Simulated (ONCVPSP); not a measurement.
**An ONCV potential for Gd, from input to tests**

Aim: build the potential from the settings below, then test how well it stands in for the atom: other configurations, scattering, ghost states and the plane-wave cutoff that it needs.

Program: ONCVPSP 4.0.1. Reference atom: LDA (Perdew-Wang 92), scalar-relativistic, spherical and spin-unpolarised. All values are calculated.

### Step 1. The design

Typed settings, in words:

```
element                 : gadolinium (Gd, Z = 64)
type                    : optimised norm-conserving Vanderbilt (ONCV)
frozen core             : [Kr] 4d10
valence charge          : 18
reference configuration : 4f7 5s2 5p6 5d1 6s1 (charge +1)
partial waves           : 5s+6s: rc 2.10 bohr, ncon 3, nbas 8, qcut 5.3 1/bohr, 2 projectors; 5p: rc 1.55 bohr, ncon 4, nbas 7, qcut 6.3 1/bohr, 2 projectors, debl 2.9 Ha; 5d: rc 3.35 bohr, ncon 3, nbas 8, qcut 4.5 1/bohr, 2 projectors, debl 0.9 Ha; 4f: rc 1.20 bohr, ncon 4, nbas 9, qcut 16.4 1/bohr, 3 projectors, debl 1.7 Ha
local potential         : polynomial inside 0.90 bohr (lpopt 5, dvloc0 2 Ha)
core correction         : Teter function, fcfact 3.25, rcfact 1.8
```

The nodes and maxima of the atom's own shells, from an earlier all-electron run, set the scale for the radii.

All-electron outer shells of the reference configuration (LDA (PZ), scalar-relativistic, ld1.x):

| shell | level (eV) | outermost node (bohr) | outermost maximum (bohr) |
| --- | --- | --- | --- |
| 4d | -154.00 | 0.27 | 0.56 |
| 5s | -56.29 | 0.65 | 1.20 |
| 5p | -33.77 | 0.70 | 1.35 |
| 4f | -15.32 | – | 0.56 |
| 6s | -9.55 | 1.59 | 3.17 |
| 5d | -8.65 | 0.79 | 1.95 |
| 6p | -5.89 | 1.90 | 4.02 |

### Step 2. The generation run

Gd.dat reads:

```
# ATOM AND REFERENCE CONFIGURATION
# atsym  z   nc   nv     iexc    psfile
  Gd 64.00    9    5  -001012      upf
#
#   n    l    f
    1    0    2.00
    2    0    2.00
    2    1    6.00
    3    0    2.00
    3    1    6.00
    3    2   10.00
    4    0    2.00
    4    1    6.00
    4    2   10.00
    4    3    7.00
    5    0    2.00
    5    1    6.00
    5    2    1.00
    6    0    1.00
#
# PSEUDOPOTENTIAL AND OPTIMIZATION
# lmax
    3
#
#   l,   rc,      ep,       ncon, nbas, qcut
    0    2.10    0.00    3    8    5.30
    1    1.55    0.00    4    7    6.30
    2    3.35    0.00    3    8    4.50
    3    1.20    0.00    4    9   16.40
#
# LOCAL POTENTIAL
# lloc, lpopt,  rc(5),   dvloc0
    4    5    0.90    2.00
#
# VANDERBILT-KLEINMAN-BYLANDER PROJECTORs
# l, nproj, debl
    0    2    3.00
    1    2    2.90
    2    2    0.90
    3    3    1.70
#
# MODEL CORE CHARGE
# icmod, fcfact, rcfact
    3    3.25    1.80
#
# LOG DERIVATIVE ANALYSIS
# epsh1, epsh2, depsh
   -4.00    5.00    0.02
#
# OUTPUT GRID
# rlmax, drl
    6.00    0.01
#
# TEST CONFIGURATIONS
# ncnf
    4
# nvcnf
#   n    l    f
    5
    4    3    7.00
    5    0    2.00
    5    1    6.00
    5    2    1.00
    6    0    2.00
#
    5
    4    3    7.00
    5    0    2.00
    5    1    6.00
    5    2    1.00
    6    0    0.00
#
    5
    4    3    7.00
    5    0    2.00
    5    1    6.00
    5    2    0.00
    6    0    0.00
#
    6
    4    3    7.00
    5    0    2.00
    5    1    6.00
    5    2    1.00
    6    0    0.00
    6    1    2.00
#
```

Started as:

```bash
$ oncvpsp.x < Gd.dat > Gd.out
```

What the program wrote to Gd.out (without the consistency checks and plot data):

```text
ONCVPSP  (Optimized Norm-Conservinng Vanderbilt PSeudopotential)
scalar-relativistic version 4.0.1

#   n    l    f        energy (Ha)
    1    0    2.00    -1.8398201E+03
    2    0    2.00    -3.0401721E+02
    2    1    6.00    -2.7068340E+02
    3    0    2.00    -6.7562587E+01
    3    1    6.00    -5.7236504E+01
    3    2   10.00    -4.3575724E+01
    4    0    2.00    -1.3777768E+01
    4    1    6.00    -1.0371802E+01
    4    2   10.00    -5.6595485E+00
    4    3    7.00    -5.6322899E-01
    5    0    2.00    -2.0689895E+00
    5    1    6.00    -1.2411882E+00
    5    2    1.00    -3.1765592E-01
    6    0    1.00    -3.5074742E-01

Reference configufation results
  iterations    31
  all-electron total energy (Ha)   -1.12633143D+04

Begin loop to  construct optimized pseudo wave functions
and semi-local pseudopoentials for all angular momenta

Calculating optimized projector #   1

 for l=   0

    Fraction of norm inside rc  0.943113
    Optimizing pswf for qcut=   5.30 a_B^-1,  ecut=  14.05 Ha
    Residual kinetic energy error=  7.34D-06 Ha

    Energy error per electron        Cutoff
         Ha          eV             Ha
         0.01000     0.27211        6.64
         0.00100     0.02721        9.80
         0.00010     0.00272       11.80
         0.00001     0.00027       14.42

Calculating optimized projector #   2

 for l=   0

    Fraction of norm inside rc  0.073124
    Optimizing pswf for qcut=   5.30 a_B^-1,  ecut=  14.05 Ha
    Residual kinetic energy error=  8.67D-06 Ha

    Energy error per electron        Cutoff
         Ha          eV             Ha
         0.01000     0.27211        3.59
         0.00100     0.02721        9.29
         0.00010     0.00272       11.80
         0.00001     0.00027       14.37

   Wellstate for l =  1  n =  7
     eigenvalue =   1.6588
     asymptotic potential =   2.1588
     half-point radius =  3.4444

Calculating optimized projector #   1

 for l=   1

    Fraction of norm inside rc  0.545870
    Optimizing pswf for qcut=   6.29 a_B^-1,  ecut=  19.78 Ha
    Residual kinetic energy error=  6.54D-04 Ha

    Energy error per electron        Cutoff
         Ha          eV             Ha
         0.01000     0.27211       13.69
         0.00100     0.02721       19.03
         0.00010     0.00272       50.21
         0.00001     0.00027       62.11

Calculating optimized projector #   2

 for l=   1

    Fraction of norm inside rc  0.065699
    Optimizing pswf for qcut=   6.29 a_B^-1,  ecut=  19.78 Ha
    Residual kinetic energy error=  6.10D-04 Ha

    Energy error per electron        Cutoff
         Ha          eV             Ha
         0.01000     0.27211       12.95
         0.00100     0.02721       18.81
         0.00010     0.00272       32.24
         0.00001     0.00027       57.25

   Wellstate for l =  2  n =  7
     eigenvalue =   0.5823
     asymptotic potential =   1.0823
     half-point radius =  6.7673

Calculating optimized projector #   1

 for l=   2

    Fraction of norm inside rc  0.795994
    Optimizing pswf for qcut=   4.50 a_B^-1,  ecut=  10.12 Ha
    Residual kinetic energy error=  2.32D-07 Ha

    Energy error per electron        Cutoff
         Ha          eV             Ha
         0.01000     0.27211        4.94
         0.00100     0.02721        6.50
         0.00010     0.00272        7.78
         0.00001     0.00027        8.69

Calculating optimized projector #   2

 for l=   2

    Fraction of norm inside rc  0.205658
    Optimizing pswf for qcut=   4.50 a_B^-1,  ecut=  10.12 Ha
    Residual kinetic energy error=  2.00D-06 Ha

    Energy error per electron        Cutoff
         Ha          eV             Ha
         0.01000     0.27211        5.40
         0.00100     0.02721        7.04
         0.00010     0.00272        8.37
         0.00001     0.00027        9.38

   Wellstate for l =  3  n =  5
     eigenvalue =   1.1368
     asymptotic potential =   1.6368
     half-point radius =  2.6047

   Wellstate for l =  3  n =  6
     eigenvalue =   2.8368
     asymptotic potential =   3.3368
     half-point radius =  2.8179

Calculating optimized projector #   1

 for l=   3

    Fraction of norm inside rc  0.814353
    Optimizing pswf for qcut=  16.41 a_B^-1,  ecut= 134.62 Ha
    Residual kinetic energy error=  2.53D-07 Ha

    Energy error per electron        Cutoff
         Ha          eV             Ha
         0.01000     0.27211       88.33
         0.00100     0.02721      101.65
         0.00010     0.00272      112.94
         0.00001     0.00027      120.94

Calculating optimized projector #   2

 for l=   3

    Fraction of norm inside rc  0.085683
    Optimizing pswf for qcut=  16.41 a_B^-1,  ecut= 134.62 Ha
    Residual kinetic energy error=  1.43D-07 Ha

    Energy error per electron        Cutoff
         Ha          eV             Ha
         0.01000     0.27211       81.87
         0.00100     0.02721       98.11
         0.00010     0.00272      110.71
         0.00001     0.00027      120.54

Calculating optimized projector #   3

 for l=   3

    Fraction of norm inside rc  0.063955
    Optimizing pswf for qcut=  16.41 a_B^-1,  ecut= 134.62 Ha
    Residual kinetic energy error=  4.93D-07 Ha

    Energy error per electron        Cutoff
         Ha          eV             Ha
         0.01000     0.27211       84.64
         0.00100     0.02721      101.27
         0.00010     0.00272      114.55
         0.00001     0.00027      124.08

Construct Vanderbilt / Kleinmman-Bylander projectors

B matrix Hermiticity error, ll=   0
   1   2    1.6496E-04

  Orthonormal projector coefficients  1.6198E+01  1.1804E+00

B matrix Hermiticity error, ll=   1
   1   2   -3.1849E-04

  Orthonormal projector coefficients  1.4239E+01  1.4878E+00

B matrix Hermiticity error, ll=   2
   1   2   -4.3484E-05

  Orthonormal projector coefficients  5.4437E+00 -5.5485E-01

B matrix Hermiticity error, ll=   3
   1   2    3.9821E-04
   1   3   -6.1584E-04
   2   3    1.4094E-04

  Orthonormal projector coefficients -2.3720E+01 -1.1163E+01 -2.0810E+00

Model core correction analysis
  based on d2Exc/dn_idn_j

d2excae - all-electron derivatives

   -1.972870D-02   -1.218847D-02   -9.356833D-03   -3.766819D-03
   -1.533652D-03
   -1.218829D-02   -2.360389D-02   -2.106019D-02   -9.637563D-03
   -2.387177D-03
   -9.356684D-03   -2.106018D-02   -2.128887D-02   -1.321587D-02
   -4.263466D-03
   -3.766668D-03   -9.637443D-03   -1.321543D-02   -1.965046D-02
   -1.863165D-02
   -1.533380D-03   -2.386984D-03   -4.262339D-03   -1.861639D-02
   -3.230314D-02

d2excps - pseudofunction derivatives with no core correction

   -4.930091D-02   -2.409584D-02   -1.321391D-02   -4.006784D-03
   -2.783683D-03
   -2.409637D-02   -2.523734D-02   -2.192413D-02   -9.388017D-03
   -2.665800D-03
   -1.321395D-02   -2.192401D-02   -2.366857D-02   -1.379377D-02
   -4.295028D-03
   -4.006652D-03   -9.387830D-03   -1.379328D-02   -2.066649D-02
   -1.884132D-02
   -2.783514D-03   -2.665639D-03   -4.293908D-03   -1.882616D-02
   -3.231391D-02

rms 2nd derivative error    6.936839E-03

rmatch, rhocmatch    0.9206   11.4582

Teter function model core charge with specified parameters

d2excps - pseudofunction derivatives with core correction

   -3.193182D-02   -1.545402D-02   -8.785502D-03   -3.044651D-03
   -1.965488D-03
   -1.545411D-02   -1.665162D-02   -1.541974D-02   -7.439691D-03
   -2.049866D-03
   -8.785474D-03   -1.541966D-02   -1.749473D-02   -1.162840D-02
   -3.920136D-03
   -3.044504D-03   -7.439433D-03   -1.162778D-02   -1.960192D-02
   -1.870251D-02
   -1.965231D-03   -2.049651D-03   -3.919000D-03   -1.868735D-02
   -3.222785D-02

rms 2nd derivative error    3.543209E-03

Pseudoatom total energy -110.410756

Diagnostic tests using Vanderbilt-Kleinman-Bylander pseudopotentials
  1 or more projectors used as specified by nproj input data

   l    rcore       rmatch      e in        delta e   norm test  slope test

   0   2.1016952   2.1655072  -2.0689895   0.0000165   1.0001711   1.0001725
   0   2.1016952   2.1655072  -0.3507474   0.0000041   1.0000401   1.0000185

   1   1.5583704   1.6056859  -1.2411882  -0.0000103   1.0000845   1.0001078
   1   1.5583704   1.6056859   1.6588119  -0.0000128   1.0007495   1.0007495

   2   3.3512917   3.4530442  -0.3176559  -0.0000044   1.0000245   1.0000091
   2   3.3512917   3.4530442   0.5823441  -0.0000060   1.0000799   1.0000799

   3   1.2049181   1.2415020  -0.5632290  -0.0000083   1.0003104   1.0002840
   3   1.2049181   1.2415020   1.1367710   0.0000197   1.0005279   1.0005279
   3   1.2049181   1.2415020   2.8367710   0.0001546   1.0005352   1.0005352

 Testing for bound ghosts
   n   l    E NL Schr. Eq   E Basis Diag.   E Cutoff

       0                       -7.562164     59.86  WARNING - GHOST(-)
   1   0       -2.068973       -2.068985     59.86
   2   0       -0.350743       -0.328082     59.86

   2   1       -1.241198       -1.240456     91.29

   3   2       -0.317660       -0.317604     30.72

   4   3       -0.563237       -0.560762    420.85

 Testing for highly-localized positive-energy ghosts
       l    <radius>/rc     E Basis Diag.   E Cutoff

       1        0.264007        2.568487     91.29  WARNING - GHOST(+)

       2        0.362544        2.559868     30.72  WARNING - GHOST(+)

Test configuration 0

   n   l     f        eae           eps        diff
   1   0  2.0000-1839.82009663
   2   0  2.0000 -304.01721131
   2   1  6.0000 -270.68339737
   3   0  2.0000  -67.56258686
   3   1  6.0000  -57.23650401
   3   2 10.0000  -43.57572353
   4   0  2.0000  -13.77776827
   4   1  6.0000  -10.37180183
   4   2 10.0000   -5.65954852
   4   3  7.0000   -0.56322899   -0.56323727   -8.28D-06
   5   0  2.0000   -2.06898949   -2.06897301    1.65D-05
   5   1  6.0000   -1.24118815   -1.24119842   -1.03D-05
   5   2  1.0000   -0.31765592   -0.31766028   -4.36D-06
   6   0  1.0000   -0.35074742   -0.35074333    4.09D-06

    Total energies and differences
      AE_ref= -1.12633143D+04  AE_tst= -1.12633143D+04  dif=  0.00D+00
      PS_ref= -1.10410756D+02  PS_tst= -1.10410756D+02  dif=  1.35D-12
      PSP excitation error= -1.35D-12

Test configuration 1

   n   l     f        eae           eps        diff
   1   0  2.0000-1839.58252182
   2   0  2.0000 -303.78076381
   2   1  6.0000 -270.44687651
   3   0  2.0000  -67.32651584
   3   1  6.0000  -57.00042474
   3   2 10.0000  -43.33965182
   4   0  2.0000  -13.54158112
   4   1  6.0000  -10.13558318
   4   2 10.0000   -5.42331933
   4   3  7.0000   -0.32718721   -0.32563304    1.55D-03
   5   0  2.0000   -1.83279026   -1.83227971    5.11D-04
   5   1  6.0000   -1.00566899   -1.00563909    2.99D-05
   5   2  1.0000   -0.09886336   -0.09895016   -8.68D-05
   6   0  2.0000   -0.15689338   -0.15685206    4.13D-05

    Total energies and differences
      AE_ref= -1.12633143D+04  AE_tst= -1.12635660D+04  dif= -2.52D-01
      PS_ref= -1.10410756D+02  PS_tst= -1.10662521D+02  dif= -2.52D-01
      PSP excitation error=  3.60D-05

Test configuration 2

   n   l     f        eae           eps        diff
   1   0  2.0000-1840.09721170
   2   0  2.0000 -304.29259313
   2   1  6.0000 -270.95890160
   3   0  2.0000  -67.83707025
   3   1  6.0000  -57.51100440
   3   2 10.0000  -43.85025930
   4   0  2.0000  -14.05243533
   4   1  6.0000  -10.64653880
   4   2 10.0000   -5.93433578
   4   3  7.0000   -0.83755099   -0.83995601   -2.41D-03
   5   0  2.0000   -2.34336610   -2.34409086   -7.25D-04
   5   1  6.0000   -1.51360739   -1.51374127   -1.34D-04
   5   2  1.0000   -0.56611276   -0.56594868    1.64D-04

    Total energies and differences
      AE_ref= -1.12633143D+04  AE_tst= -1.12628597D+04  dif=  4.55D-01
      PS_ref= -1.10410756D+02  PS_tst= -1.09955959D+02  dif=  4.55D-01
      PSP excitation error= -1.84D-04

Test configuration 3

   n   l     f        eae           eps        diff
   1   0  2.0000-1840.51422000
   2   0  2.0000 -304.71159954
   2   1  6.0000 -271.37796884
   3   0  2.0000  -68.25138232
   3   1  6.0000  -57.92537975
   3   2 10.0000  -44.26542589
   4   0  2.0000  -14.46681500
   4   1  6.0000  -11.06125322
   4   2 10.0000   -6.34962866
   4   3  7.0000   -1.25075245   -1.24633587    4.42D-03
   5   0  2.0000   -2.75414302   -2.75082594    3.32D-03
   5   1  6.0000   -1.91361833   -1.91214277    1.48D-03

    Total energies and differences
      AE_ref= -1.12633143D+04  AE_tst= -1.12621231D+04  dif=  1.19D+00
      PS_ref= -1.10410756D+02  PS_tst= -1.09220253D+02  dif=  1.19D+00
      PSP excitation error=  7.35D-04

Test configuration 4

   n   l     f        eae           eps        diff
   1   0  2.0000-1839.67571925
   2   0  2.0000 -303.87312990
   2   1  6.0000 -270.53921605
   3   0  2.0000  -67.41865482
   3   1  6.0000  -57.09255719
   3   2 10.0000  -43.43179275
   4   0  2.0000  -13.63404271
   4   1  6.0000  -10.22809261
   4   2 10.0000   -5.51587130
   4   3  7.0000   -0.41955147   -0.42121944   -1.67D-03
   5   0  2.0000   -1.92565967   -1.92581186   -1.52D-04
   5   1  6.0000   -1.09717600   -1.09694315    2.33D-04
   5   2  1.0000   -0.17187208   -0.17167246    2.00D-04
   6   1  2.0000   -0.09052529   -0.09053238   -7.09D-06

    Total energies and differences
      AE_ref= -1.12633143D+04  AE_tst= -1.12633420D+04  dif= -2.77D-02
      PS_ref= -1.10410756D+02  PS_tst= -1.10438499D+02  dif= -2.77D-02
      PSP excitation error=  2.90D-05
```

It took 7 s on 1 thread of Intel Xeon 6975P-C, shared host.

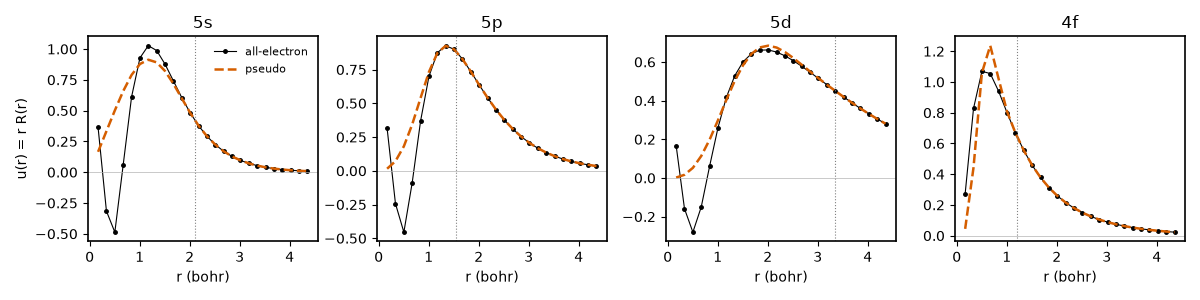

All-electron and pseudo partial waves (5s, 5p, 5d, 4f), with the matching radii dotted. The curves join 26 sampled radii, too few to resolve the innermost nodes.

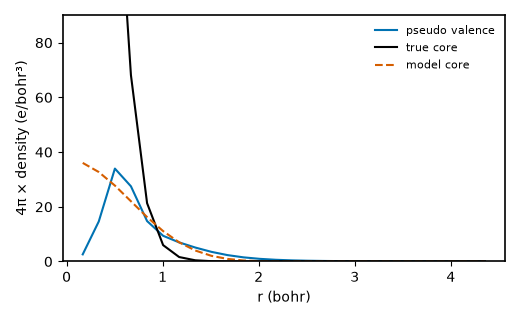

Valence density, true core and model core. The true core is left out near the nucleus, where the program caps it.

### Step 3. Transferability, from the output's test configurations

The tests as a table, with energies relative to 4f7 5s2 5p6 5d1 6s1.

| valence configuration | charge | ΔE all-electron (eV) | error AE − PS (meV) |
| --- | --- | --- | --- |
| 4f7 5s2 5p6 5d1 6s2 | 0 | -6.850 | +1.0 |
| 4f7 5s2 5p6 5d1 6s0 | +2 | 12.371 | -5.0 |
| 4f7 5s2 5p6 5d0 6s0 | +3 | 32.415 | +20 |
| 4f7 5s2 5p6 5d1 6s0 6p2 | 0 | -0.754 | +0.8 |

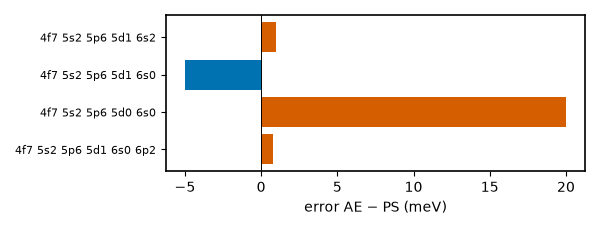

Error of the potential in each test configuration.

### Step 4. Scattering by logarithmic derivatives

Taken from the files of the generation run. The phase is arctan(r·R′/R) of the radial function R, unwrapped, with energies in Ha. A pole is an energy at which the radial function vanishes at the test radius. The pseudo phase is shifted by a multiple of π to meet the all-electron one at the reference energy. Levels narrower than the energy grid can be missing from the poles. The last column is the largest difference on the grid between −0.5 and +0.5 Ha.

| channel | radius (bohr) | reference (Ha) | poles AE | poles PS | window around the reference with phases within 0.05 rad (Ha) | largest difference near zero (rad) |
| --- | --- | --- | --- | --- | --- | --- |
| s | 2.13 | -0.35 | -1.77, 4.08 | -1.77, 3.79 | below 4.7 | 0.001 |
| p | 1.58 | -1.24 | 1.32 | 1.32, 2.58 | below 2.5 | 0.000 |
| d | 3.39 | -0.32 | -0.14, 1.76, 4.84 | -0.14, 1.79, 2.56 | below 2.5 | 0.000 |
| f | 1.22 | -0.56 | 0.35 | 0.35 | the whole range | 0.000 |

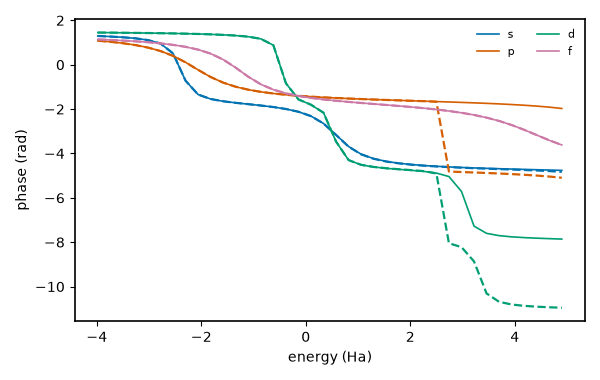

All-electron (solid) and pseudo (dashed) phases against energy.

### Step 5. Plane-wave cutoff and ghosts

From the same output: the cutoffs (Ha) at which the residual kinetic energy of the hardest occupied pseudo-wave falls to 1 and 0.1 mHa per electron are 102 Ha and 113 Ha.

The program's own ghost test: GHOST(-) flagged for s at -205.8 eV; GHOST(+) flagged for p at 69.9 eV, d at 69.7 eV.

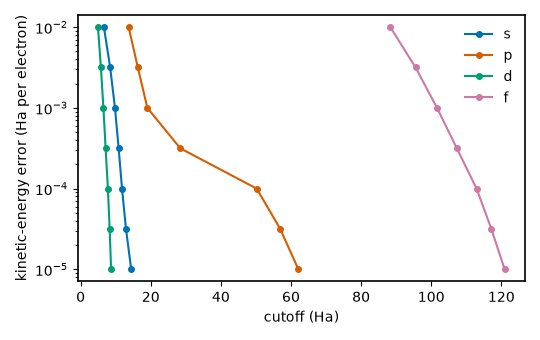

Convergence profile of the first projector's wave in each channel.

### Step 6. What came out

| quantity | value |
| --- | --- |
| cutoffs for 1 and 0.1 mHa per electron, occupied waves | 102 Ha and 113 Ha |
| bound ghosts | s at -205.78 eV |
| GHOST(+) flags | p at 70 eV, d at 70 eV |
| largest test error (AE − PS) | +20 meV, for 4f7 5s2 5p6 5d0 6s0 |
| largest phase difference near zero energy, channels read | 0.001 rad |
| rms error of d²Exc/dn², without and with the model core | 6.94 and 3.54 mHa |

In words: A bound ghost (s) makes it unfit for use: electrons can fall into a state that the atom doesn't have. The worst unpolarised test, 4f7 5s2 5p6 5d0 6s0, is off by 20 meV on 32.4 eV; by total energies transferability rates as good. Atomic tests can pass in spite of a ghost, since they solve only for the levels asked. It counts as very hard, with 102 Ha needed at the looser tolerance. At the looser tolerance the 4f wave is the slowest; 5p needs 19 Ha. Near zero energy the phases of the channels with partial waves agree within 0.001 rad. The program also flags highly localised states, GHOST(+) (p, d). These are tests on the free atom; a crystal test is still owed.
